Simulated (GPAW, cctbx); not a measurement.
# How far are the atoms of lonsdaleite Ge from free atoms?

Aim: compute the bonding part of the density of lonsdaleite Ge, find which reflections carry it, and see how it biases an ordinary refinement.

The start was typed in with rough parameters and relaxed. All numbers below are calculated.

## 1. Relax the structure

The density hangs on the geometry, so cell and atoms are relaxed first, with the symmetry held. The cutoff is set higher than for the density because stress converges slowly with plane waves.

Settings: GPAW 26.7.0, PBE, 570 eV, 5×5×3 k-points (along the axes of the calculation cell), Fermi–Dirac width 0.05 eV, BFGS to 0.03 eV/Å.

```text
cell
1.0
     4.050000000    0.000000000    0.000000000
    -2.025000000    3.507402885    0.000000000
     0.000000000    0.000000000    6.680000000
Ge
4
Direct
0.333333333 0.666666667 0.062500000
0.666666667 0.333333333 0.562500000
0.666666667 0.333333333 0.937500000
0.333333333 0.666666667 0.437500000
```

```console
$ OMP_NUM_THREADS=1 mpirun -n 8 gpaw python run.py > gpaw.log
```

```text
BFGS:    0      -17.898508        0.183466
BFGS:    1      -17.899633        0.160846
BFGS:    2      -17.902693        0.064103
BFGS:    3      -17.903057        0.061947
BFGS:    4      -17.903751        0.023554
cell  4.0773 4.0773 6.6921  90.00 90.00 120.00
volume 96.348 A^3, largest force 0.024 eV/A, largest stress 0.13 GPa
```

After 4 steps the volume has changed by +1.5 % and the energy by -0.005 eV; the largest stress left is 0.13 GPa. It took 9.1 s on 8 cores of Arm Neoverse V2 (shared host), peak memory 1.4 GiB.

Relaxed structure: P6_3/mmc (no. 194), a = 4.0773 Å, b = 4.0773 Å, c = 6.6921 Å, α = 90.00°, β = 90.00°, γ = 120.00°.

```csv
atom,mult.,x,y,z
Ge1,4,1/3,2/3,0.0628
```

## 2. The all-electron density

X-rays see the whole electron density, so the PAW density is rebuilt with its core regions. Subtracting spherical free atoms from the same code cancels the cores and leaves the deformation density Δρ, the part due to bonding.

Settings: PBE, 450 eV, 5×5×3 k-points (along the axes of the calculation cell), Fermi–Dirac width 0.05 eV; primitive cell of 4 atoms.

```console
$ OMP_NUM_THREADS=1 mpirun -n 8 gpaw python run.py > gpaw.log
```

```text
|iter:   1|       0s |  -17.950743 | -0.47 |       |
|iter:   2|       0s |  -17.948241 | -2.66 | -0.92 |
|iter:   3|       0s |  -17.896826 | -2.62 | -0.94 |
...
|iter:   6|       1s |  -17.897686c| -6.22 | -3.08 |
|iter:   7|       1s |  -17.897688c| -7.22 | -3.69 |
|iter:   8|       1s |  -17.897688c| -7.68c| -4.63c|
```

```text
grid (40, 40, 70)  electrons 128.000  moved by bonding 0.956 e
deformation density beyond 0.5 A of the nuclei: max 0.137, min -0.049 e/A^3
atom        x       y       z   Voronoi charge  moment
Ge1    0.3333  0.6667  0.0628      0.000       0.00
Ge2    0.6667  0.3333  0.5628      0.000       0.00
Ge3    0.6667  0.3333  0.9372      0.000       0.00
Ge4    0.3333  0.6667  0.4372      0.000       0.00
mean inner potential of superposed free atoms 14.613 V
total magnetic moment 0.000 muB
```

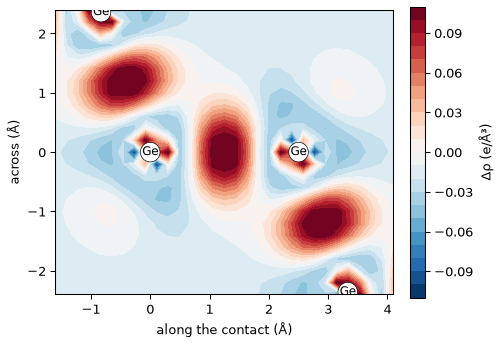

Deformation density in a plane through the shortest contact of the Ge atom at the origin; red gains electrons, blue loses them.

Along the shortest contact from the Ge atom at the map's origin, Ge–Ge at 2.50 Å, Δρ is +0.14 e/Å³ at the midpoint: a bond charge, the mark of covalency. Point values carry grid noise of about 0.01 e/Å³. The run needed 8 iterations, 3.6 s.

## 3. From the density to structure factors

The Fourier components of Δρ, added to those of the free atoms, give the static X-ray structure factors; the Mott–Bethe relation turns them into the Fourier components V of the potential that fast electrons feel.

```text
static structure factors of the conventional cell: F in electrons, V (Mott-Bethe) in volts
   h  k  l      d  |F| table  |F| free   |F| DFT   change   |V| free  |V| DFT  change %
   1  0  0  3.5310    55.669    55.720    56.012    0.292     4.912    4.738     -3.5
   0  0  2  3.3460    77.569    77.644    78.008    0.364     6.695    6.501     -2.9
   1  0  1  3.1230    36.047    36.082    36.216    0.134     3.019    2.957     -2.1
   1  0  2  2.4288    35.725    35.717    35.715   -0.003     2.635    2.636      0.0
   1  1  0  2.0386    95.858    95.664    95.430   -0.234     6.393    6.440      0.7
   1  0  3  1.8859    74.707    74.499    74.253   -0.246     4.758    4.800      0.9
   2  0  0  1.7655    45.397    45.247    44.825   -0.422     2.781    2.843      2.3
   1  1  2  1.7410    63.623    63.407    63.095   -0.312     3.865    3.910      1.2
   2  0  1  1.7071    29.788    29.683    29.811    0.128     1.789    1.771     -1.0
   0  0  4  1.6730     0.580     0.578     0.072   -0.506     0.034    0.102    195.7
   2  0  2  1.5615    30.308    30.194    29.902   -0.291     1.730    1.764      2.0
   1  0  4  1.5119     0.277     0.276     0.163   -0.112     0.016    0.028        -
   2  0  3  1.3844    64.821    64.590    64.628    0.038     3.467    3.464     -0.1
   2  1  0  1.3346    39.599    39.463    39.563    0.100     2.079    2.071     -0.4
```

The largest X-ray change is -0.51 e on 004, 87.5 % of |F|. For electrons V goes as (Z − F)/g², so a change of F counts against Z − F, which is small at low angle and wherever the atoms' terms cancel: |V| of 100 moves by -3.5 % (4.91 to 4.74 V) against +0.5 % in |F|. The tabulated Hartree–Fock atoms differ from the free DFT atoms by up to 0.23 e, so the choice of reference atom matters too.

## 4. Which functional?

The same geometry is run with other functionals, to see whether the bonding signal is larger than the spread between approximations. Free atoms are LDA for LDA and PBE otherwise; meta-GGAs and hybrids keep PBE cores. Any other changed setting is in the row's label.

| run | ΔF 004 (e) | ΔF 200 (e) | ΔF 002 (e) | moved (e) | time |
| --- | --- | --- | --- | --- | --- |
| PBE | -0.506 | -0.422 | +0.364 | 0.956 | 3.6 s |
| LDA | -0.486 | -0.405 | +0.341 | 0.907 | 3.5 s |
| RPBE | -0.513 | -0.428 | +0.371 | 1.003 | 3.6 s |
| r2SCAN | -0.538 | -0.453 | +0.378 | 1.014 | 15 s |
| PBE 300 eV | -0.507 | -0.423 | +0.365 | 0.954 | 3.2 s |
| PBE 650 eV | -0.506 | -0.423 | +0.365 | 0.957 | 4.3 s |
| PBE 3×3×2 | -0.485 | -0.441 | +0.350 | 0.968 | 3.3 s |
| PBE 150 eV (unsound) | -0.504 | -0.417 | +0.365 | 0.974 | 2.7 s |

At the base's settings ΔF(004) spans -0.538 to -0.486 e, a spread of 10 % of the PBE value; over the three listed reflections the spread is at most 11 %, so sign and size hold across the functionals. The run marked unsound (cutoff far too low) misses ΔF(004) by 0.002 e. Times are from shared hosts.

## 5. What a spherical-atom refinement makes of it

Routine crystallography fits spherical atoms. To see the bias, intensities are simulated from tabulated atoms plus the DFT change ΔF, so that bonding alone can misfit (2994 reflections of the full sphere, merged to the counts below, to 0.5 Å, 0.5 % proportional noise plus counting noise, assumed isotropic U as listed, Δρ smeared by the mean U) and refined with cctbx over different ranges.

| range | data | R1 | GooF | U Ge1 (true 0.0061) | largest shift (Å) | Δρ max, min (e/Å³) |
| --- | --- | --- | --- | --- | --- | --- |
| all data | 184 | 0.0028 | 1.23 | 0.0061 | 0.0000 | 0.22, -0.14 |
| low resolution, d > 0.84 | 47 | 0.0032 | 1.87 | 0.0060 | 0.0000 | 0.20, -0.07 |
| high order, d < 0.75 | 120 | 0.0027 | 0.92 | 0.0061 | 0.0000 | 0.12, -0.13 |

With all data GooF is 1.23, diluted by the many high-angle data; the misfit shows at low resolution; the top residual peak lies 1.25 Å from Ge and 1.25 Å from Ge, between them. No U is off by more than 3 s.u. at low resolution.

## 6. Answer

Bonding moves 0.96 e in the primitive cell of lonsdaleite Ge and changes the structure factors of the conventional cell in the table above by at most 0.51 e (004, 87.5 %), and among reflections above 2 % of the strongest by up to 1.0 % (202). The shortest bond, Ge–Ge, has Δρ = +0.14 e/Å³ at its midpoint, a covalent bond charge. At the base's settings ΔF(004) spans -0.538 to -0.486 e, a spread of 10 % of the PBE value; over the three listed reflections the spread is at most 11 %, so sign and size hold across the functionals. With all data GooF is 1.23, diluted by the many high-angle data. Limits: static density, frozen cores, no spin–orbit coupling.

[Outputs are excerpts: Python notices, other lines and further rows are left out; steps that failed or that the build refused (PBEsol, TPSS) are not shown.]

[Logs are printed without paths, hosts, clocks, repeated set-up lines and the standing remarks that a program may print on its own settings, such as how far it seeks lower states.]
